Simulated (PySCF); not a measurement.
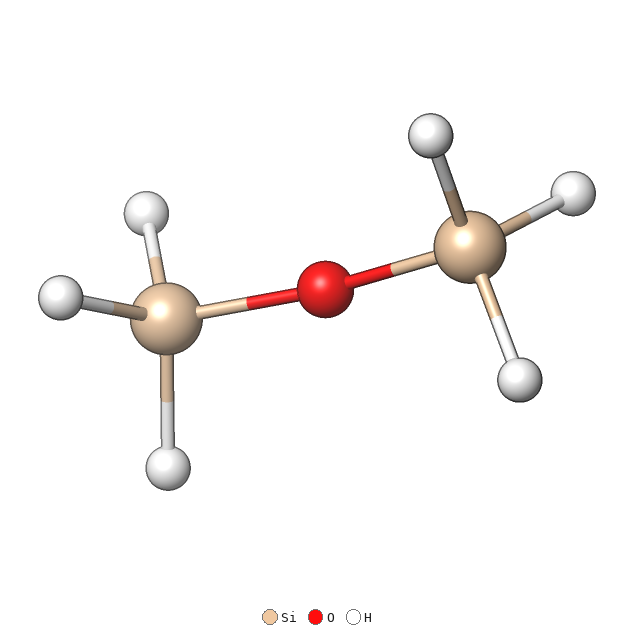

The geometry was computed by an optimisation with GFN2-xTB. No frequency run is at hand to confirm it as a minimum. Properties computed with PBE0/def2-SVPD, gas phase (PySCF 2.14.0). Excitations: vertical, linear response.

Computed properties:

The species is H6OSi2 (`[SiH3]O[SiH3]`).
- dipole moment: 0.14 D
- HOMO energy (Kohn–Sham orbital): −8.53 eV
- LUMO energy (Kohn–Sham orbital): −0.17 eV
- HOMO–LUMO gap: 8.35 eV
- mean static polarisability: 56.0 bohr³
- lowest vertical singlet excitation: 6.95 eV
- its oscillator strength: 0.004
- brightest of the 6 lowest singlets: 8.17 eV
- its oscillator strength: 0.09

The geometry is semi-empirical. Around Si such bond lengths and angles can be off by a tenth of an ångström or more and by several degrees, and values that hang on the shape move with them.

Cost: the TDDFT PBE0/def2-SVPD run behind this (9 atoms in its input) needed 7.5 s of wall time on one thread of Arm Neoverse V1, with a peak memory of 0.5 GiB. The host was shared with other jobs, which can slow a run.
